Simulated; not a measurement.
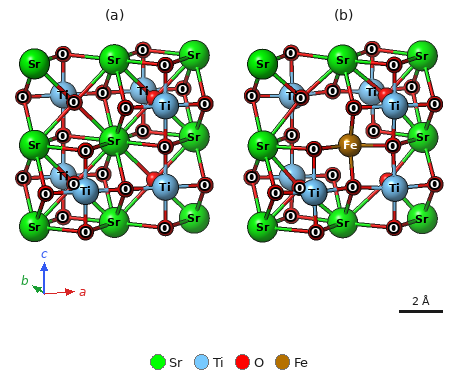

Left: perfect SrTiO₃. Right: the same region with one point defect, after relaxing the atoms in a supercell of 40 sites. Style: ball-and-stick. Shown: the atoms within 6.0 Å of one point, in a slice 5.0 Å thick across the line of sight, slightly off an axis.

Computed with DFT, PBEsol, PAW, plane waves. Set-up: plane-wave cutoff 420 eV; k-point mesh 1 × 1 × 1; mesh shifted by (0.25, 0.25, 0.25); collinear spin. Fermi-Dirac smearing of 0.01 eV. The axes drawn are those of the host's conventional cell.

**Which defect is it?**

A strontium atom is replaced by iron.

The charge state of the cell is 0.

**What does the relaxation do around it?**

In the host the Sr atom has 12 O at 2.75 Å; the Fe atom ends with 4 O at 1.98 to 2.03 Å. Of the host's atoms, a strontium atom moves furthest from its site, by 0.30 Å. The Fe atom itself moves 1.11 Å from where it was put. The cell's net moment is 4.00 μB.

Limits of the set-up: the periodic images lie only 7.8 Å apart, so the values are limited by the cell's size.

A run of the PBEsol relaxation behind this (40 atoms in its input) needed 2.3 min on 7 threads of Arm Neoverse V2. The command was `dft run in.yaml --threads 7 --pin off --max-ram 13300MiB --runs-dir r --events-out ev --progress --plain`. The machine was shared, and the program was a development build.
